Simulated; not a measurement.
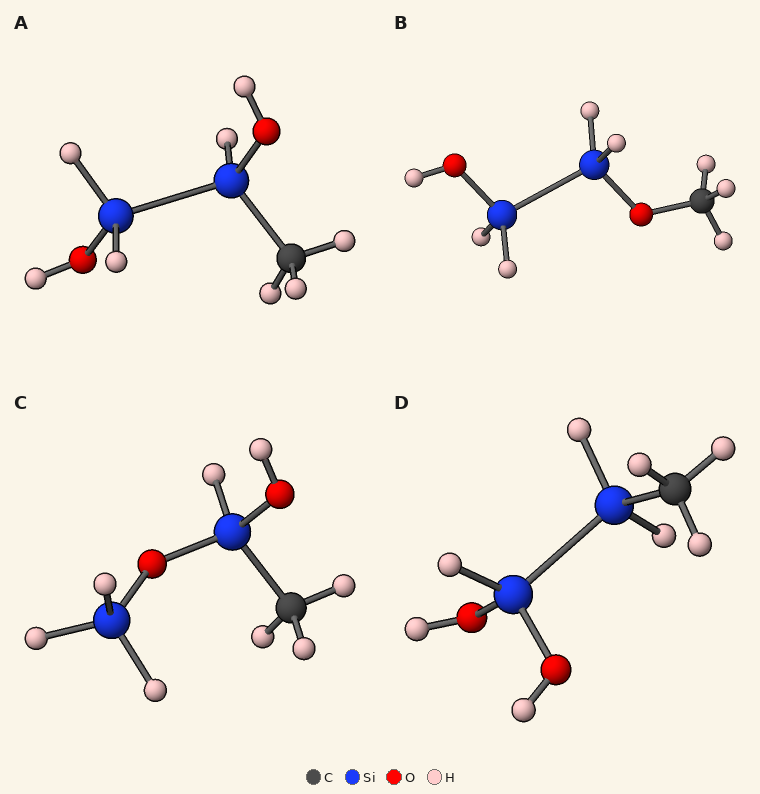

Figure made from data computed with an electronic-structure code.

Match each picture to its SMILES.
(1) CO[SiH2][SiH2]O
(2) C[Si@H](O)[SiH2]O
(3) C[SiH2][SiH](O)O
(4) C[Si@H](O)O[SiH3]

Answer. A is (2), B is (1), C is (4), D is (3).

Time and hardware: 4 timed runs behind this took 13 to 52 s of wall time each, on one NVIDIA H100 GPU, with 2 threads of AMD EPYC 7R13. Shared hosts and GPUs; development build.
